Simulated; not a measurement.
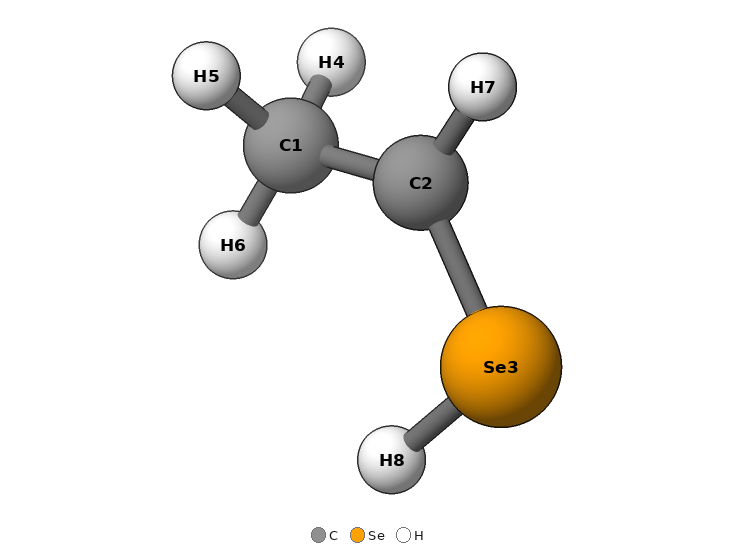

The species has charge +1 and is a spin singlet. The computed structure is the end point of a PBE-D4/def2-SVP optimisation. No frequency run is at hand to confirm it as a minimum.

Give these bond angles: C2–C1–H4, C2–C1–H6, H4–C1–H5, H4–C1–H6, C1–C2–Se3, C1–C2–H7, Se3–C2–H7, C2–Se3–H8.

| angle | degrees |
| --- | --- |
| C2–C1–H4 | 108.3 |
| C2–C1–H6 | 115.7 |
| H4–C1–H5 | 102.8 |
| H4–C1–H6 | 110.4 |
| C1–C2–Se3 | 129.5 |
| C1–C2–H7 | 118.4 |
| Se3–C2–H7 | 112.1 |
| C2–Se3–H8 | 96.0 |

The run behind this (8 atoms in its input) needed 51 s (wall time) on 2 threads of Intel Xeon Platinum 8259CL. The host was shared, so the time is rough. The program was a development build.
